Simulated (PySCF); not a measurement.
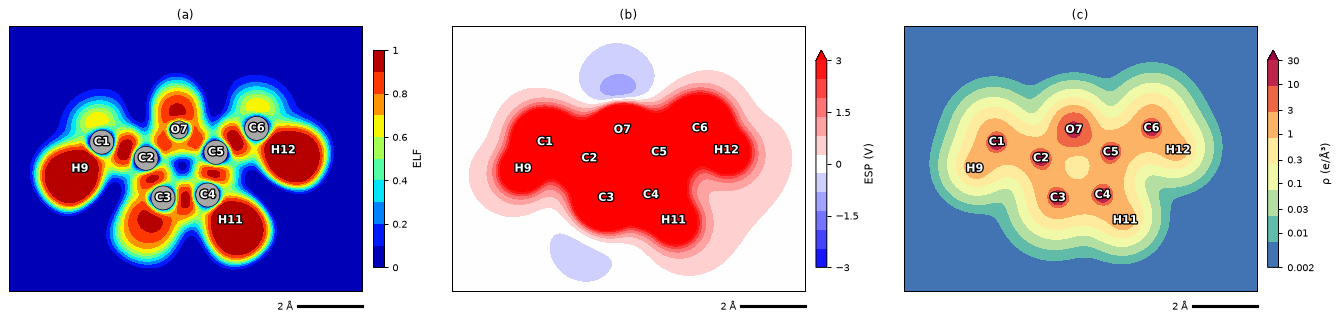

Figure 1: C6H7O (SMILES Cc1[c]cc(C)o1) (doublet). (a) ELF; (b) molecular electrostatic potential; (c) total electron density on the plane of atoms C5, C6 and H12. Grey discs cover the atomic cores in the ELF map.

Geometry: GFN2-xTB.

All numbers below come from UKS B3LYP, pcH-1 on C H O, non-relativistic, mean-field spin-orbit, GIAO in PySCF.

```yaml
atoms:
  - { symbol: C, position_ang: [2.5482, -0.4077, -0.2223] }
  - { symbol: C, position_ang: [1.1938, 0.0350, 0.1930] }
  - { symbol: C, position_ang: [0.7449, 0.8349, 1.1851] }
  - { symbol: C, position_ang: [-0.6592, 0.9181, 1.1206] }
  - { symbol: C, position_ang: [-1.0002, 0.1372, 0.0541] }
  - { symbol: C, position_ang: [-2.3233, -0.1917, -0.5391] }
  - { symbol: O, position_ang: [0.1088, -0.4016, -0.5149] }
  - { symbol: H, position_ang: [2.7555, -0.0924, -1.2444] }
  - { symbol: H, position_ang: [3.2892, 0.0254, 0.4425] }
  - { symbol: H, position_ang: [2.6231, -1.4939, -0.1837] }
  - { symbol: H, position_ang: [-1.3158, 1.4675, 1.7613] }
  - { symbol: H, position_ang: [-3.1115, 0.3022, 0.0212] }
  - { symbol: H, position_ang: [-2.3645, 0.1348, -1.5778] }
  - { symbol: H, position_ang: [-2.4897, -1.2683, -0.5177] }
```

**Describe what can be read from this map.**

Atoms in the plane: C, O and H. C–C (1.35 Å): the density is about 2.2 e/Å³ at the midpoint; the ELF peaks at about 0.90 between the atoms: localised, covalent bonding. C–O (1.36 Å): ρ is about 2.3 e/Å³ halfway; the ELF peaks at about 0.90 between the atoms, as expected for a polar covalent bond. C–H (1.07 Å): ρ at the midpoint is about 2.1 e/Å³; the ELF climbs to about 1 towards the hydrogen, as it does in any bond to H: an ordinary covalent bond to hydrogen. C–C (1.41 Å): ρ is about 2 e/Å³ halfway; the ELF peaks at about 0.95 between the atoms, as expected for localised, covalent bonding. C–C (1.48 Å): the density is about 1.8 e/Å³ at the midpoint; the ELF peaks at about 0.95 between the atoms: localised, covalent bonding. The ELF also peaks beside C3 and O7, away from the bonds: non-bonding electrons, paired or unpaired. Outside the dense part of the molecule the potential is most negative (−1.2 V) near O7.

Time and hardware: the PySCF run behind this (14 atoms in its input) took 50 s of wall time on one thread of Arm Neoverse V1, with a peak memory of 0.88 GiB. The host was shared with other jobs.
